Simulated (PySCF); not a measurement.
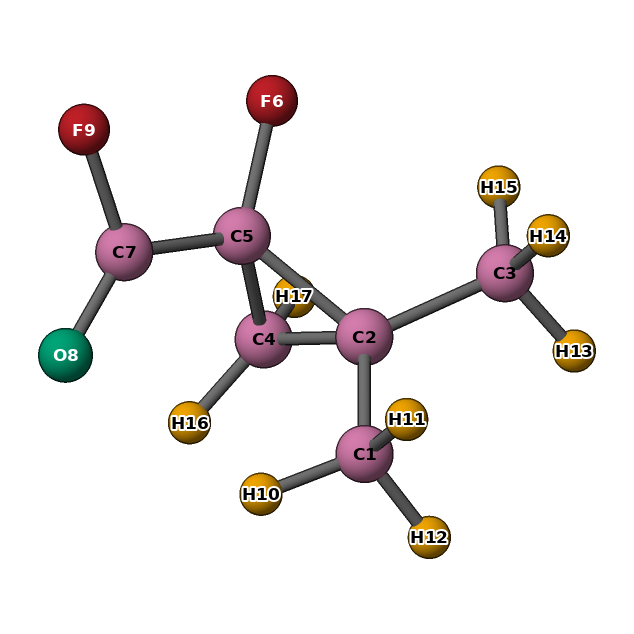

The questions are on isotropic NMR shieldings of the H atoms. The computed structure is the end point of a GFN2-xTB optimisation. No frequency run is at hand to confirm it as a minimum. Method: GIAO PBE0/pcSseg-1 NMR shielding, non-relativistic, gas phase (PySCF 2.14.0).

List the isotropic NMR shieldings of the H atoms.

```tsv
atom	σ (ppm)
H10	29.93
H11	30.54
H12	30.40
H13	30.05
H14	30.19
H15	30.31
H16	30.33
H17	30.30
```

The PBE0/pcSseg-1 NMR shielding run behind this (17 atoms in its input) took 39 s of wall time on one thread of Arm Neoverse V1, with a peak memory of 0.86 GiB. The host was shared with other jobs, which can slow a run.
